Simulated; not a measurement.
# B3C2: a trial structure relaxed

Where does B3C2 go from the start given, random cell without symmetry?

Program: an electronic-structure code. Level of theory: DFT PBE, scalar-relativistic, plane waves, PAW. These are calculated values, not measurements.

## (1) The system as given

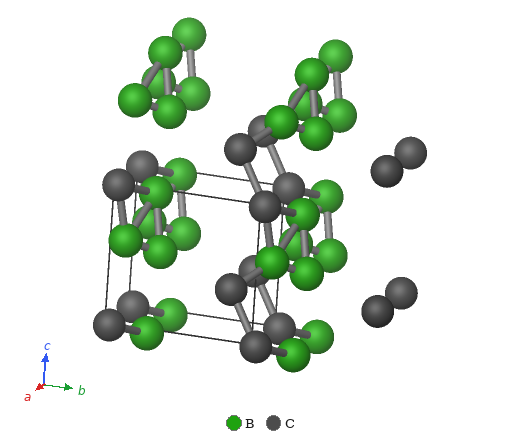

The starting structure, seen slightly off an axis (boron green, carbon dark grey). 2×2×2 cells are drawn.

As a file:

```cif
data_structure
_symmetry_space_group_name_H-M 'P 1'
_symmetry_Int_Tables_number 1
_cell_length_a 3.2200
_cell_length_b 4.0922
_cell_length_c 3.6452
_cell_angle_alpha 98.747
_cell_angle_beta 110.343
_cell_angle_gamma 76.782
_cell_volume 43.70
loop_
_atom_site_label
_atom_site_type_symbol
_atom_site_fract_x
_atom_site_fract_y
_atom_site_fract_z
_atom_site_occupancy
B1 B 0.59110 0.19330 0.69313 1
B2 B 0.27594 0.38428 0.59958 1
B3 B 0.25332 0.32619 0.00740 1
C1 C 0.82733 0.15645 0.11424 1
C2 C 0.91146 0.97670 0.50669 1
```

## (2) Coarse relaxation

Contents of input.yaml:

```yaml
crystal:
  lattice:
    - [3.2199619643, 0.0, 0.0]
    - [0.9357338394, 3.983771925, 0.0]
    - [-1.2672299122, -0.2717439684, 3.4070072719]
  atoms:
    - { symbol: B, position: [0.5911033618, 0.1933005422, 0.6931256674] }
    - { symbol: B, position: [0.2759385201, 0.3842756291, 0.599584398] }
    - { symbol: B, position: [0.2533218165, 0.3261917836, 0.0073975112] }
    - { symbol: C, position: [0.8273285392, 0.1564470251, 0.1142378394] }
    - { symbol: C, position: [0.9114574577, 0.9766973639, 0.5066878052] }
basis:
  ecutwfc: 420
kpoints:
  mp_grid: { grid: [6, 4, 6] }
hamiltonian:
  xc: pbe
scf:
  occupations: { method: gaussian, width: 0.1 }
  lower_state_search: "off"
output:
  forces: true
  stress: true
  eigenvalues: true
relax:
  adjacent_minimum: "off"
  f_tol: 0.04
  max_steps: 70
  cell: { stress_tol: 0.4 }
```

Launch:

```console
dft run input.yaml --threads 1 --pin off --max-ram 2560MiB --backend cpu --events-out ev --progress --plain --runs-dir out
```

Output:

```text
Warning: RAYON_NUM_THREADS=1 ignored (pool sized by the plan → 1); use --threads N
Engine: dft, x86_64-unknown-linux-gnu
Pseudopotentials: kind: paw
Pseudopotential: B, paw, valence charge 3, recommended cutoff 420 eV (normal), B.paw
Pseudopotential: C, paw, valence charge 4, recommended cutoff 420 eV (normal), C.paw
Functional definition: PBE
  parameter kappa = 0.804
  parameter beta = 0.06672455060314922
  exchange = pbe_x(kappa = kappa, mu = beta*pi^2/3)
  correlation = pbe_c(beta = beta)
Crystal: 5 atoms, lattice volume = 43.704 Å³
Basis set: ecut = 420 eV, 869 PW (Γ), exchange–correlation on 48×60×50 points (8 copies of the dense FFT grid, shifted against one another)
Bands: 14, of which v1, the nominal top of the filled ones, is band 9 counted from 1 (8 counted from 0)
Symmetry: 1 space group operations
Space group: P1 (ITA 1), of the structure as read, at distance tolerance 3.5e-5 Å
k-points: 76 of 144 (time reversal used)
Non-local potential: B, projectors of the file, l = 0: 2, l = 1: 2, l = 2: 1
Non-local potential: C, projectors of the file, l = 0: 2, l = 1: 2, l = 2: 1
PAW form: soft (Blöchl's): semilocal exchange-correlation on the pseudo side does not see the compensation charge
PAW one-centre angular grid: B, 110 points (default); XC on 64 Gauss nodes
PAW one-centre angular grid: C, 110 points (default); XC on 64 Gauss nodes
Initial density: superposition of atomic densities (neutral atoms: chi_scale 0, normalization atom), corrected by the library's trained network
Initial wavefunctions: pseudopotential atomic-orbital guess
Functional: x = pbe(κ = 0.804, μ = 0.2195149727645171), c = pbe(β = 0.06672455060314922)
SCF iter   1: F=—  HF=-954.282600 eV  |F-HF|=—  |Δ(HF+E_count)|=         —  Δρ=2.12e-2  dr2=1.97e-1  ethr=1.77e-3  ⟨swp⟩=6.2  Hψ=6197  notcnv=0
preconditioner: auto → none  [metal: Δε(μ)=0.048 eV  Ē_g=11.253 eV  σ=0.100 eV  W_gap=0.26  n_scr=8 (ndim 8)  ℏωp=23.2 eV  f_vac=0.000  D(μ)=1.50/eV (n_scr^D=14)  sad-step TF]
SCF iter   2: F=—  HF=-954.260560 eV  |F-HF|=—  |Δ(HF+E_count)|=   2.20e-2  Δρ=1.24e-2  dr2=7.77e-2  ethr=1.16e-3  ⟨swp⟩=1.0  Hψ=1672  notcnv=0
SCF iter   3: F=—  HF=-954.247537 eV  |F-HF|=—  |Δ(HF+E_count)|=   1.30e-2  Δρ=1.19e-3  dr2=3.75e-4  ethr=4.57e-4  ⟨swp⟩=2.8  Hψ=1734  notcnv=0
SCF iter   4: F=—  HF=-954.247635 eV  |F-HF|=—  |Δ(HF+E_count)|=   9.80e-5  Δρ=3.68e-4  dr2=6.18e-5  ethr=2.21e-6  ⟨swp⟩=2.0  Hψ=1628  notcnv=0
SCF iter   5: F=—  HF=-954.247629 eV  |F-HF|=—  |Δ(HF+E_count)|=   6.41e-6  Δρ=7.79e-5  dr2=1.69e-6  ethr=3.63e-7  ⟨swp⟩=2.0  Hψ=1480  notcnv=0  defer=6
SCF iter   6: F=-954.247630 eV  HF=-954.247629 eV  |F-HF|=4.27e-8  |Δ(HF+E_count)|=   9.25e-7  Δρ=1.49e-5  dr2=7.31e-8  ethr=5.88e-10  ⟨swp⟩=9.7  Hψ=5722  notcnv=0
SCF 1 converged in 6 iterations: F = -954.247630 eV  dr2 = 7.31e-8
relax step   1: F+E_penalty+E_count = -954.24762952 eV  Δ(F+E_penalty+E_count) = +0.000e0 eV  max|allowed force component| = 2.828e1 eV/Å  Δτ_max = 0.0000 Å  P = +52.417 GPa  Ω = 43.704 Å³  (6 SCF iters, dr2 threshold 1.00e-7 eV, accepted)
Crystal: 5 atoms, lattice volume = 43.400 Å³
Basis set: ecut = 420 eV, 857 PW (Γ), exchange–correlation on 48×60×50 points (8 copies of the dense FFT grid, shifted against one another)
Initial density: handed on by an earlier stage of this run
Initial wavefunctions: those handed on with the density
SCF iter   1: F=—  HF=-962.436970 eV  |F-HF|=—  |Δ(HF+E_count)|=         —  Δρ=6.91e-2  dr2=2.52e0  ethr=3.10e-3  ⟨swp⟩=6.9  Hψ=7168  notcnv=0
preconditioner: auto → Kerker (q_TF=auto, 2.334 Å⁻¹)  [metal: Δε(μ)=0.039 eV  Ē_g=11.585 eV  σ=0.100 eV  W_gap=0.22  n_scr=10 (ndim 8)  ℏωp=23.2 eV  f_vac=0.000  D(μ)=1.02/eV (n_scr^D=4)]
SCF iter   2: F=—  HF=-961.810480 eV  |F-HF|=—  |Δ(HF+E_count)|=   6.26e-1  Δρ=2.67e-2  dr2=2.95e-1  ethr=3.10e-3  ⟨swp⟩=2.8  Hψ=2588  notcnv=0  defer=80
SCF iter   3: F=—  HF=-961.719762 eV  |F-HF|=—  |Δ(HF+E_count)|=   9.07e-2  Δρ=7.00e-3  dr2=1.90e-2  ethr=1.74e-3  ⟨swp⟩=2.9  Hψ=1877  notcnv=0  defer=80
SCF iter   4: F=—  HF=-961.714210 eV  |F-HF|=—  |Δ(HF+E_count)|=   5.55e-3  Δρ=1.42e-3  dr2=8.14e-4  ethr=1.12e-4  ⟨swp⟩=2.9  Hψ=1660  notcnv=0  defer=80
SCF iter   5: F=—  HF=-961.714081 eV  |F-HF|=—  |Δ(HF+E_count)|=   1.29e-4  Δρ=4.52e-4  dr2=1.23e-4  ethr=4.79e-6  ⟨swp⟩=2.1  Hψ=1620  notcnv=0  defer=80
SCF iter   6: F=—  HF=-961.714081 eV  |F-HF|=—  |Δ(HF+E_count)|=   2.63e-7  Δρ=1.46e-4  dr2=1.52e-5  ethr=7.26e-7  ⟨swp⟩=2.0  Hψ=1580  notcnv=0  defer=80
SCF iter   7: F=—  HF=-961.714087 eV  |F-HF|=—  |Δ(HF+E_count)|=   6.38e-6  Δρ=3.84e-5  dr2=9.32e-7  ethr=8.96e-8  ⟨swp⟩=2.6  Hψ=1588  notcnv=0  defer=80
SCF iter   8: F=-961.714088 eV  HF=-961.714088 eV  |F-HF|=5.49e-8  |Δ(HF+E_count)|=   8.59e-7  Δρ=9.96e-6  dr2=5.17e-8  ethr=2.94e-9  ⟨swp⟩=10.3  Hψ=5919  notcnv=0
SCF 2 converged in 8 iterations: F = -961.714088 eV  dr2 = 5.17e-8
relax step   2: F+E_penalty+E_count = -961.71408802 eV  Δ(F+E_penalty+E_count) = -7.466e0 eV  max|allowed force component| = 7.679e0 eV/Å  Δτ_max = 0.1947 Å  P = +9.049 GPa  Ω = 43.400 Å³  energy of the carried Pulay correction = +7.873e-4 eV  (8 SCF iters, dr2 threshold 5.00e-7 eV, accepted)
Crystal: 5 atoms, lattice volume = 41.607 Å³
Basis set: ecut = 420 eV, 817 PW (Γ), exchange–correlation on 48×60×50 points (8 copies of the dense FFT grid, shifted against one another)
iter 1 solved again at ethr=2.29e-3 eV; its pass at ethr=3.10e-3 eV (dr2=3.89e-1 eV) is discarded
SCF iter   1: F=—  HF=-963.521820 eV  |F-HF|=—  |Δ(HF+E_count)|=         —  Δρ=2.81e-2  dr2=3.91e-1  ethr=2.29e-3  ⟨swp⟩=1.0  Hψ=8915  notcnv=0
preconditioner: auto → none  [metal: Δε(μ)=0.042 eV  Ē_g=12.109 eV  σ=0.100 eV  W_gap=0.23  n_scr=8 (ndim 8)  ℏωp=23.7 eV  f_vac=0.000  D(μ)=0.95/eV (n_scr^D=4)]
SCF iter   2: F=—  HF=-963.416729 eV  |F-HF|=—  |Δ(HF+E_count)|=   1.05e-1  Δρ=9.17e-3  dr2=2.67e-2  ethr=2.29e-3  ⟨swp⟩=3.0  Hψ=2039  notcnv=0
SCF iter   3: F=—  HF=-963.411736 eV  |F-HF|=—  |Δ(HF+E_count)|=   4.99e-3  Δρ=2.16e-3  dr2=7.77e-4  ethr=1.57e-4  ⟨swp⟩=2.5  Hψ=1721  notcnv=0
SCF iter   4: F=—  HF=-963.411877 eV  |F-HF|=—  |Δ(HF+E_count)|=   1.41e-4  Δρ=4.20e-4  dr2=3.54e-5  ethr=4.57e-6  ⟨swp⟩=2.1  Hψ=1687  notcnv=0
SCF iter   5: F=—  HF=-963.411891 eV  |F-HF|=—  |Δ(HF+E_count)|=   1.43e-5  Δρ=7.25e-5  dr2=1.42e-6  ethr=2.08e-7  ⟨swp⟩=2.5  Hψ=1611  notcnv=0
SCF iter   6: F=-963.411892 eV  HF=-963.411892 eV  |F-HF|=3.22e-8  |Δ(HF+E_count)|=   6.59e-7  Δρ=1.39e-5  dr2=4.62e-8  ethr=2.94e-9  ⟨swp⟩=7.2  Hψ=5847  notcnv=0
SCF 3 converged in 6 iterations: F = -963.411892 eV  dr2 = 4.62e-8
relax step   3: F+E_penalty+E_count = -963.41189196 eV  Δ(F+E_penalty+E_count) = -1.698e0 eV  max|allowed force component| = 4.564e0 eV/Å  Δτ_max = 0.0905 Å  P = -0.190 GPa  Ω = 41.607 Å³  energy of the carried Pulay correction = +5.557e-3 eV  (6 SCF iters, dr2 threshold 5.00e-7 eV, accepted)
[... from here on, the SCF cycles and remarks between the steps are left out ...]
relax step   4: F+E_penalty+E_count = -964.41432587 eV  Δ(F+E_penalty+E_count) = -1.002e0 eV  max|allowed force component| = 3.558e0 eV/Å  Δτ_max = 0.1049 Å  P = +0.477 GPa  Ω = 38.837 Å³  energy of the carried Pulay correction = +1.333e-2 eV  (6 SCF iters, dr2 threshold 5.00e-7 eV, accepted)
relax step   5: F+E_penalty+E_count = -965.18294409 eV  Δ(F+E_penalty+E_count) = -7.686e-1 eV  max|allowed force component| = 2.905e0 eV/Å  Δτ_max = 0.1263 Å  P = +3.627 GPa  Ω = 36.989 Å³  energy of the carried Pulay correction = +1.882e-2 eV  (6 SCF iters, dr2 threshold 5.00e-7 eV, accepted)
relax step   6: F+E_penalty+E_count = -965.38108386 eV  Δ(F+E_penalty+E_count) = -1.981e-1 eV  max|allowed force component| = 4.950e0 eV/Å  Δτ_max = 0.1812 Å  P = +15.566 GPa  Ω = 35.442 Å³  energy of the carried Pulay correction = +2.361e-2 eV  (6 SCF iters, dr2 threshold 5.00e-7 eV, accepted)
relax step   7: F+E_penalty+E_count = -965.91388308 eV  Δ(F+E_penalty+E_count) = -5.328e-1 eV  max|allowed force component| = 1.926e0 eV/Å  Δτ_max = 0.1143 Å  P = +0.339 GPa  Ω = 37.244 Å³  energy of the carried Pulay correction = +1.805e-2 eV  (6 SCF iters, dr2 threshold 5.00e-7 eV, accepted)
relax step   8: F+E_penalty+E_count = -966.32663661 eV  Δ(F+E_penalty+E_count) = -4.128e-1 eV  max|allowed force component| = 7.066e-1 eV/Å  Δτ_max = 0.2000 Å  P = +0.652 GPa  Ω = 36.871 Å³  energy of the carried Pulay correction = +1.918e-2 eV  (6 SCF iters, dr2 threshold 5.00e-7 eV, accepted)
relax step   9: F+E_penalty+E_count = -966.24257997 eV  Δ(F+E_penalty+E_count) = +8.406e-2 eV  max|allowed force component| = 1.450e0 eV/Å  Δτ_max = 0.1101 Å  P = +1.538 GPa  Ω = 36.806 Å³  energy of the carried Pulay correction = +1.938e-2 eV  (6 SCF iters, dr2 threshold 5.00e-7 eV, rejected (line search))
relax step  10: F+E_penalty+E_count = -966.44750567 eV  Δ(F+E_penalty+E_count) = -1.209e-1 eV  max|allowed force component| = 3.938e-1 eV/Å  Δτ_max = 0.0798 Å  P = -2.522 GPa  Ω = 37.255 Å³  energy of the carried Pulay correction = +1.802e-2 eV  (7 SCF iters, accepted)
relax step  11: F+E_penalty+E_count = -966.48351861 eV  Δ(F+E_penalty+E_count) = -3.601e-2 eV  max|allowed force component| = 5.946e-1 eV/Å  Δτ_max = 0.0761 Å  P = +0.510 GPa  Ω = 36.959 Å³  energy of the carried Pulay correction = +1.891e-2 eV  (6 SCF iters, dr2 threshold 5.00e-7 eV, accepted)
relax step  12: F+E_penalty+E_count = -966.50159680 eV  Δ(F+E_penalty+E_count) = -1.808e-2 eV  max|allowed force component| = 3.199e-1 eV/Å  Δτ_max = 0.0421 Å  P = +1.767 GPa  Ω = 36.679 Å³  energy of the carried Pulay correction = +1.977e-2 eV  (6 SCF iters, dr2 threshold 5.00e-7 eV, accepted)
relax step  13: F+E_penalty+E_count = -966.51003079 eV  Δ(F+E_penalty+E_count) = -8.434e-3 eV  max|allowed force component| = 1.662e-1 eV/Å  Δτ_max = 0.0175 Å  P = -0.456 GPa  Ω = 37.009 Å³  energy of the carried Pulay correction = +1.876e-2 eV  (6 SCF iters, dr2 threshold 5.00e-7 eV, accepted)
relax step  14: F+E_penalty+E_count = -966.51373445 eV  Δ(F+E_penalty+E_count) = -3.704e-3 eV  max|allowed force component| = 1.060e-1 eV/Å  Δτ_max = 0.0386 Å  P = +0.089 GPa  Ω = 36.945 Å³  energy of the carried Pulay correction = +1.895e-2 eV  (6 SCF iters, dr2 threshold 5.00e-7 eV, accepted)
relax step  15: F+E_penalty+E_count = -966.51410322 eV  Δ(F+E_penalty+E_count) = -3.688e-4 eV  max|allowed force component| = 6.653e-2 eV/Å  Δτ_max = 0.0081 Å  P = -0.118 GPa  Ω = 36.949 Å³  energy of the carried Pulay correction = +1.894e-2 eV  (6 SCF iters, dr2 threshold 5.00e-7 eV, accepted)
relax step  16: F+E_penalty+E_count = -966.51422134 eV  Δ(F+E_penalty+E_count) = -1.181e-4 eV  max|allowed force component| = 2.938e-2 eV/Å  Δτ_max = 0.0031 Å  P = -0.080 GPa  Ω = 36.951 Å³  energy of the carried Pulay correction = +1.894e-2 eV  (6 SCF iters, dr2 threshold 2.77e-7 eV, accepted)
relax step  17: F+E_penalty+E_count = -966.51383365 eV  Δ(F+E_penalty+E_count) = +3.877e-4 eV  max|allowed force component| = 2.934e-2 eV/Å  Δτ_max = 0.0000 Å  P = -0.146 GPa  Ω = 36.951 Å³  stress off target by 5.09e-1 GPa  SCF on the basis re-selected at this cell (its energy is not comparable with the rows above)  (6 SCF iters)
relax step  18: F+E_penalty+E_count = -966.51430611 eV  Δ(F+E_penalty+E_count) = -4.725e-4 eV  max|allowed force component| = 5.772e-3 eV/Å  Δτ_max = 0.0059 Å  P = +0.015 GPa  Ω = 36.932 Å³  energy of the carried Pulay correction = +7.212e-5 eV  (6 SCF iters, dr2 threshold 5.00e-7 eV, accepted)
iter 1 solved again at ethr=7.64e-8 eV; its pass at ethr=3.10e-3 eV (dr2=1.30e-5 eV) is discarded
SCF iter   1: F=—  HF=-966.514244 eV  |F-HF|=—  |Δ(HF+E_count)|=         —  Δρ=3.04e-5  dr2=3.30e-8  ethr=7.64e-8  ⟨swp⟩=3.6  Hψ=8919  notcnv=0
preconditioner: auto → none  [insulator: Δε(μ)=0.200 eV  Ē_g=13.434 eV  σ=0.100 eV  W_gap=0.84  n_scr=4 (ndim 8)  ℏωp=25.2 eV  f_vac=0.000  D(μ)=0.26/eV (n_scr^D=0)  ε∞_Penn≈4.5]
SCF iter   2: F=—  HF=-966.514237 eV  |F-HF|=—  |Δ(HF+E_count)|=   6.53e-6  Δρ=1.55e-5  dr2=8.56e-9  ethr=1.94e-10  ⟨swp⟩=2.3  Hψ=1741  notcnv=0
iter 3 did not close the SCF: its close was put off for the readings that it lacked (scf_convergence_deferred on its scf_iter line)
SCF iter   3: F=-966.514237 eV  HF=-966.514237 eV  |F-HF|=7.40e-11  |Δ(HF+E_count)|=   6.92e-8  Δρ=5.94e-7  dr2=1.45e-10  ethr=5.03e-11  ⟨swp⟩=2.0  Hψ=1711  notcnv=0
iter 4 did not close the SCF: its close was put off for the readings that it lacked (scf_convergence_deferred on its scf_iter line)
SCF iter   4: F=-966.514237 eV  HF=-966.514237 eV  |F-HF|=1.82e-12  |Δ(HF+E_count)|=  2.75e-11  Δρ=1.94e-7  dr2=6.85e-12  ethr=1.00e-12  ⟨swp⟩=2.6  Hψ=1661  notcnv=0
iter 5 did not close the SCF: its close was put off for the readings that it lacked (scf_convergence_deferred on its scf_iter line)
SCF iter   5: F=-966.514237 eV  HF=-966.514237 eV  |F-HF|=4.55e-13  |Δ(HF+E_count)|=  2.84e-12  Δρ=5.67e-8  dr2=5.97e-13  ethr=1.00e-12  ⟨swp⟩=1.0  Hψ=1064  notcnv=0
iter 6 did not close the SCF: its close was put off for the readings that it lacked (scf_convergence_deferred on its scf_iter line)
SCF iter   6: F=-966.514237 eV  HF=-966.514237 eV  |F-HF|=2.27e-13  |Δ(HF+E_count)|=  3.41e-13  Δρ=1.49e-8  dr2=5.10e-14  ethr=1.00e-12  ⟨swp⟩=1.0  Hψ=1064  notcnv=0
SCF iter   7: F=-966.514237 eV  HF=-966.514237 eV  |F-HF|=2.27e-13  |Δ(HF+E_count)|=  2.27e-13  Δρ=2.95e-9  dr2=2.23e-15  ethr=1.00e-12  ⟨swp⟩=1.0  Hψ=2432  notcnv=0
SCF 19 converged in 7 iterations: F = -966.514237 eV  dr2 = 2.23e-15
relax step  19: F+E_penalty+E_count = -966.51423729 eV  Δ(F+E_penalty+E_count) = +6.883e-5 eV  max|allowed force component| = 5.861e-3 eV/Å  Δτ_max = 0.0000 Å  P = +0.013 GPa  Ω = 36.932 Å³  stress off target by 1.62e-1 GPa  SCF on the basis re-selected at this cell (its energy is not comparable with the rows above)  (7 SCF iters)
basis re-selected at this cell: Δ(F+E_penalty+E_count) = +6.883e-5 eV, ΔP = -0.002 GPa vs the last step (what re-selecting the basis moved, of the pressure what is left beyond the Pulay correction that the steps carried, after the strain that the cell walked since its last selection, with what the two solves' SCF thresholds leave and, on support functions, any second-order correction that the steps lacked; it is no measure of the basis error at this ecutwfc). This SCF's stress stands 1.62e-1 GPa from its target on what of the cell is left free (relax.cell.stress_tol is 4.00e-1 GPa) and its largest allowed force component is 5.86e-3 eV/Å (relax.f_tol is 4.00e-2 eV/Å): within both
SCF converged after 7 iterations
Free energy (F): -966.514237 eV
Harris-Foulkes:  -966.514237 eV  (|F-HF|=2.27e-13)
Internal energy: -966.512932 eV  (E = F + TS)
E sigma→0 (E₀):  -966.513585 eV
Entropy (-TS):   -0.001305 eV (-0.261 meV/atom)
Fermi energy:    9.900467 eV
--- Per-component energies (eV) ---
  E_band       = 29.356095
  E_kinetic    = 328.327059
  E_local      = -325.809808  (includes V_loc(G=0)·N_el)
  E_nonlocal   = 88.394416
  E_hartree    = 96.787399
  E_xc         = -192.947838
  E_vxc        = -234.159516  (∫ρ·V_xc dr)
  E_paw        = -433.921023  (= ΣΔE_a)
  E_vpaw       = -20.970863  (= ΣTr[D̂ρ^β])
  E_aug_tail   = 0.000008  (compensation charges beyond the density's cutoff)
  E_ewald      = -527.343145
  E_smearing   = -0.001305  (= −TS)
  E_closure    = 0.000000  (closes the sum)
  Σ components = -966.514237   (vs F -966.514237, Δ=0.00e0)
--- Forces (eV/Å), atoms counted from 1 ---
  atom   1  B     -0.00052262    -0.00031330    -0.00375121
  atom   2  B     -0.00002288     0.00586065     0.00042657
  atom   3  B      0.00076427    -0.00298250     0.00553672
  atom   4  C     -0.00066024    -0.00367567    -0.00385350
  atom   5  C      0.00044148     0.00111081     0.00164144
  max |Σ_I F_I| component: 1.66e-8 eV/Å
--- Stress (GPa, compression-positive) ---
        0.065769      -0.057438       0.042715
       -0.057437       0.114172       0.047215
        0.042715       0.047208      -0.141015
  P = ⅓ Tr σ = 0.0130 GPa (0.130 kbar)
--- Band table (eV; the first three rows and the last of 76) ---
  k-point 0: bands = ["-8.9644", "-1.7130", "0.3387", "1.6418", "1.8181", "4.9889", "6.2108", "7.7359", "11.8315", "12.6276", "14.3561", "15.0339", "15.4403", "16.1379"]
  k-point 1: bands = ["-8.7130", "-2.9260", "0.1560", "1.8324", "3.5032", "4.1906", "6.7487", "7.3435", "11.2638", "12.9310", "14.7243", "15.3441", "15.4669", "17.0247"]
  k-point 2: bands = ["-7.9757", "-4.8732", "0.4342", "2.3399", "3.4346", "4.9519", "5.6703", "8.8903", "10.8724", "12.8778", "14.9306", "15.2329", "16.7572", "16.9897"]
  k-point 75: bands = ["-5.9316", "-3.4742", "-0.4735", "0.7980", "1.5998", "2.7619", "5.3848", "7.5818", "7.9194", "12.0698", "15.2302", "16.2021", "17.5995", "19.4673"]
--- Relaxed structure (17 steps of the walk, 16 accepted, 2 SCFs on fresh bases) ---
  F+E_penalty+E_count = -966.51423729 eV   max|allowed force component| = 5.861e-3 eV/Å   (the final SCF, on the basis selected at the relaxed cell)
  cell:  # Å, volume = 36.9317 Å³
    - [2.760397703676695, -0.2983926527329759, -0.14855552116566753]
    - [0.433007993388375, 3.7907269142233986, 0.07617398305780473]
    - [-1.2183690119511768, -0.044990886035378125, 3.547370189963771]
  atoms:
    - { symbol: B, position: [0.6383380009644128, 0.09479318355356098, 0.7180417789829553] }
    - { symbol: B, position: [0.04737374245650186, 0.5225127676500376, 0.5331760896491999] }
    - { symbol: B, position: [0.25574187831786066, 0.28047692615078856, -0.04639296518260601] }
    - { symbol: C, position: [0.8746631628831768, 0.20402595291130363, 0.19024879827560506] }
    - { symbol: C, position: [1.0430329106780483, 0.9351035136343088, 0.5259595194748462] }
```

Run time: 3.2 min. Hardware: 1 thread of an x86-64 CPU, shared host; peak memory 0.37 GiB.

The steps of the relaxation:

```
step  E - E(step 1) (eV/cell)  largest force component (eV/Å)  pressure (GPa)  volume (Å³)
   1                   0.0000                         28.2812           52.42        43.70
   2                  -7.4665                          7.6785            9.05        43.40
   3                  -9.1643                          4.5643           -0.19        41.61
   4                 -10.1667                          3.5578            0.48        38.84
   5                 -10.9353                          2.9055            3.63        36.99
   6                 -11.1335                          4.9502           15.57        35.44
   7                 -11.6663                          1.9264            0.34        37.24
   8                 -12.0790                          0.7066            0.65        36.87
   9                 -11.9950                          1.4502            1.54        36.81
  10                 -12.1999                          0.3938           -2.52        37.25
  11                 -12.2359                          0.5946            0.51        36.96
  12                 -12.2540                          0.3199            1.77        36.68
  13                 -12.2624                          0.1662           -0.46        37.01
  14                 -12.2661                          0.1060            0.09        36.95
  15                 -12.2665                          0.0665           -0.12        36.95
  16                 -12.2666                          0.0294           -0.08        36.95
  17                 -12.2662                          0.0293           -0.15        36.95
  18                 -12.2667                          0.0058            0.02        36.93
  19                 -12.2666                          0.0059            0.01        36.93
```

Step 1 is the start. Steps 17, 19 each repeat the geometry before them on a plane-wave basis chosen anew, so the energy can jump there without any move. Step 9 was tried and not accepted.

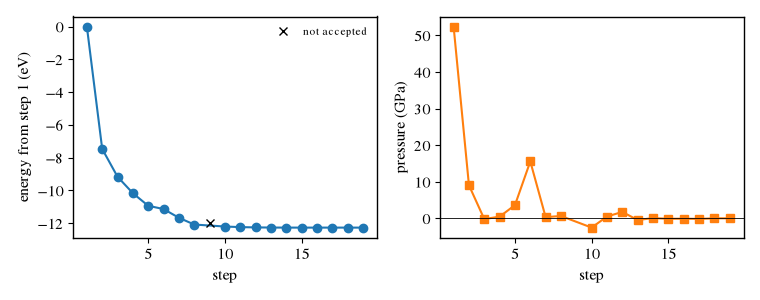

Energy and pressure along the relaxation.

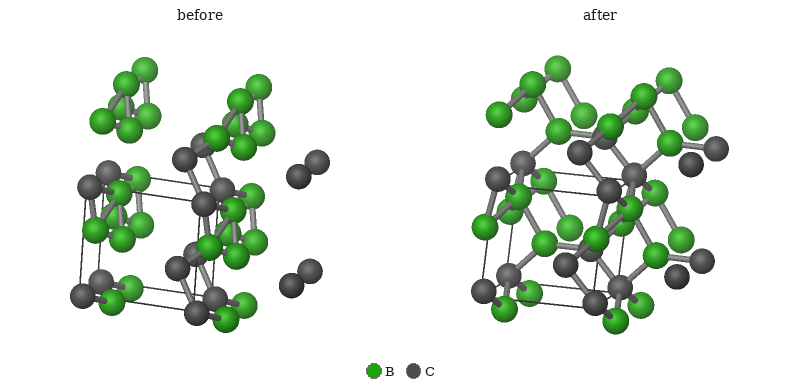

Before and after, at one scale.

|  | before | after | change |
| --- | --- | --- | --- |
| a (Å) | 3.220 | 2.780 | -13.6 % |
| b (Å) | 4.092 | 3.816 | -6.7 % |
| c (Å) | 3.645 | 3.751 | +2.9 % |
| α (°) | 98.75 | 91.71 | -7.1 % |
| β (°) | 110.34 | 111.82 | +1.3 % |
| γ (°) | 76.78 | 89.71 | +16.8 % |
| volume (Å³/atom) | 8.74 | 7.39 | -15.5 % |
| shortest distance (Å) | 1.111 | 1.575 | +41.8 % |
| space group (0.01 Å) | P1 | P1 | same |

(Part 1 of 2 ends here.)
